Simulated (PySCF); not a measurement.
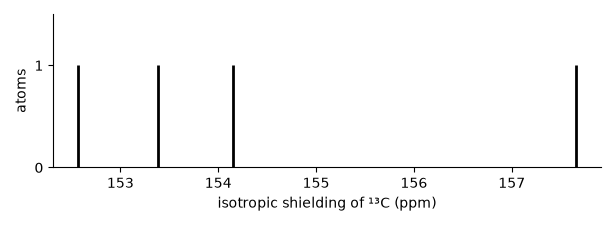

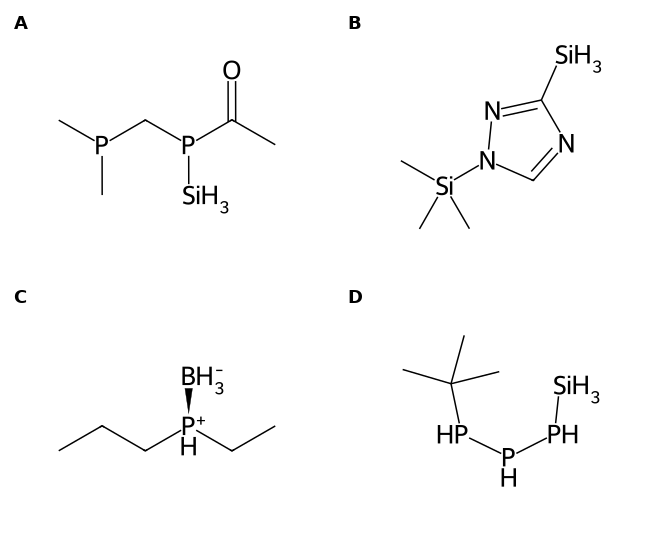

The sticks are computed shieldings of one of the molecules, for one fixed geometry (GFN2-xTB) with near-equal lines merged to their mean. Low shielding means a high chemical shift. Method: GIAO PBE0/pcSseg-1 NMR shielding, non-relativistic, gas phase (PySCF 2.14.0).

Match the spectrum to a structure.

D, `CC(C)(C)PPP[SiH3]`. Its 4 C atoms give lines at 152.6, 153.4, 154.2, 157.7 ppm.

The geometry is semi-empirical. Around B, P, Si such bond lengths and angles can be off by a tenth of an ångström or more and by several degrees, and values that hang on the shape move with them.

Timing: 4 timed runs behind this (PBE0/pcSseg-1 NMR shielding; inputs of 23 atoms) took 87 s to 2.9 min of wall time each, on one thread (processor not recorded).
